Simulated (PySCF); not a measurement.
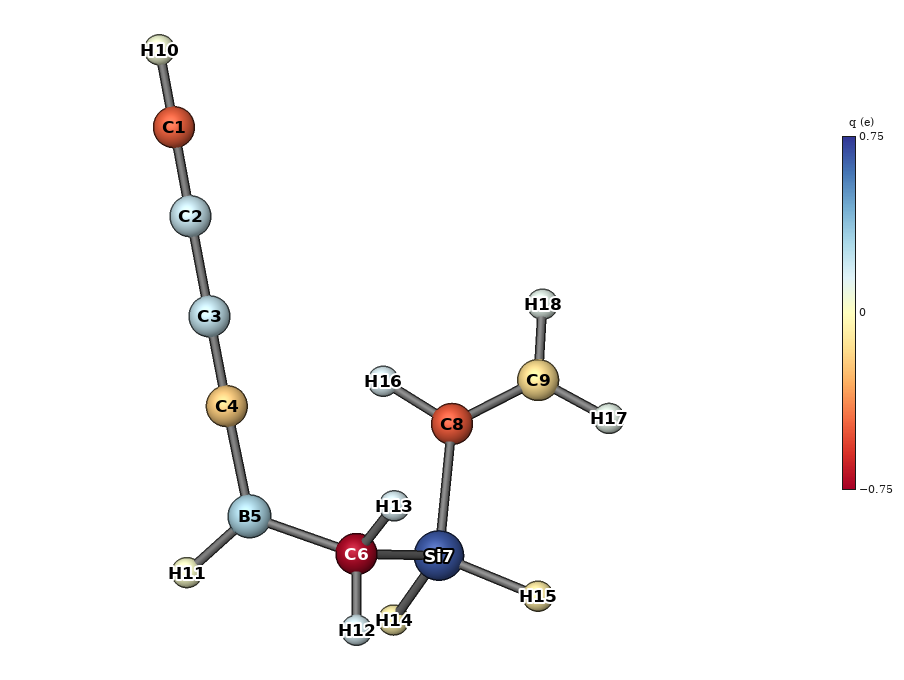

Atoms are coloured by their Mulliken charges. The computed structure is the end point of a GFN2-xTB optimisation. No frequency run is at hand to confirm it as a minimum. Properties computed with PBE0/pcSseg-1, gas phase (PySCF 2.14.0).

Which atom carries the highest charge (most positive or least negative)?

Si7 (0.67 e).

And the lowest?

C6 (−0.72 e).

Give the Mulliken charges atom by atom.

```tsv
atom	value (e)
C1	−0.48
C2	0.21
C3	0.22
C4	−0.20
B5	0.28
C6	−0.72
Si7	0.67
C8	−0.49
C9	−0.15
H10	0.06
H11	0.03
H12	0.17
H13	0.16
H14	−0.06
H15	−0.08
H16	0.15
H17	0.11
H18	0.12
```

Mulliken values depend strongly on the basis set and can even reverse the polarity of a bond. The geometry is semi-empirical. Around B, Si such bond lengths and angles can be off by a tenth of an ångström or more and by several degrees, and values that hang on the shape move with them.

Timing: the PBE0/pcSseg-1 NMR shielding run behind this (18 atoms in its input) took 2.6 min on one thread of Intel Xeon at 2.5 GHz, with a peak memory of 0.93 GiB. The host was shared with other jobs.
